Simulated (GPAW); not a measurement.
# Carbon nanotube (3, 3); one C replaced by P: one junction, three ways to compute it

The conductance of a carbon nanotube (3, 3); one C replaced by P at zero bias, for electrons of each energy, on one geometry (GPAW), by PBE and SZP basis; PBE and SZ basis; LDA and SZP basis. SZ, SZP and DZP are atomic-orbital bases of growing size. The atoms stand where they were built, without relaxation. Both spins are treated alike.

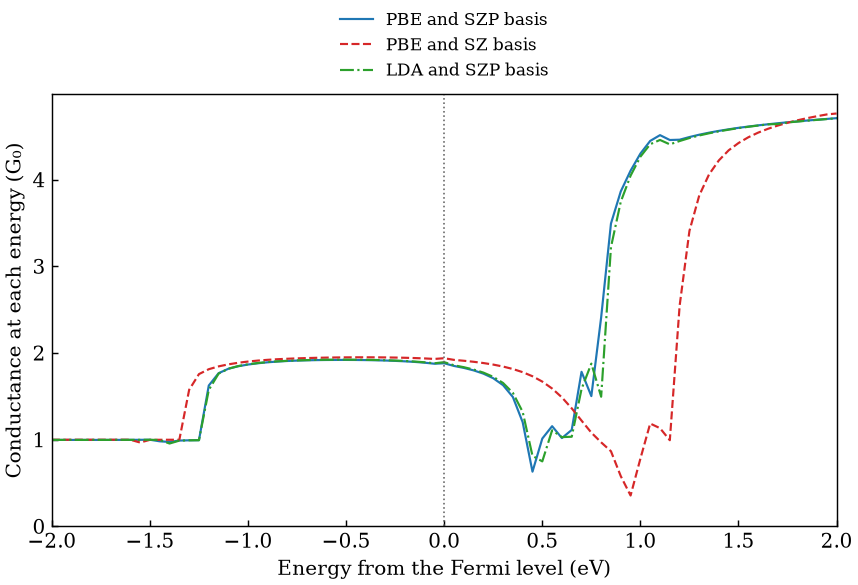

```
              run  conductance at the Fermi level (G₀ = 2e²/h)
PBE and SZP basis                                         1.88
 PBE and SZ basis                                         1.94
LDA and SZP basis                                         1.89
```

At the Fermi level the conductances lie within 4 % of each other. The largest difference from the first one anywhere in the window is 3.7 G₀. Peaks and dips narrower than the step between energies can be missed or misdrawn.

Measured cost of this study's runs, whether or not they are used above (GPAW, transmission, PC143, 144 atoms, k-mesh 1×1×3, transverse mesh 1×1), all on 1 thread of Arm Neoverse V2, shared host:

| level | basis | wall time |
| --- | --- | --- |
| PBE, LCAO | szp(dzp) | 18 min |
| PBE, LCAO | sz(dzp) | 3.2 min |
| LDA, LCAO | szp(dzp) | 17 min |
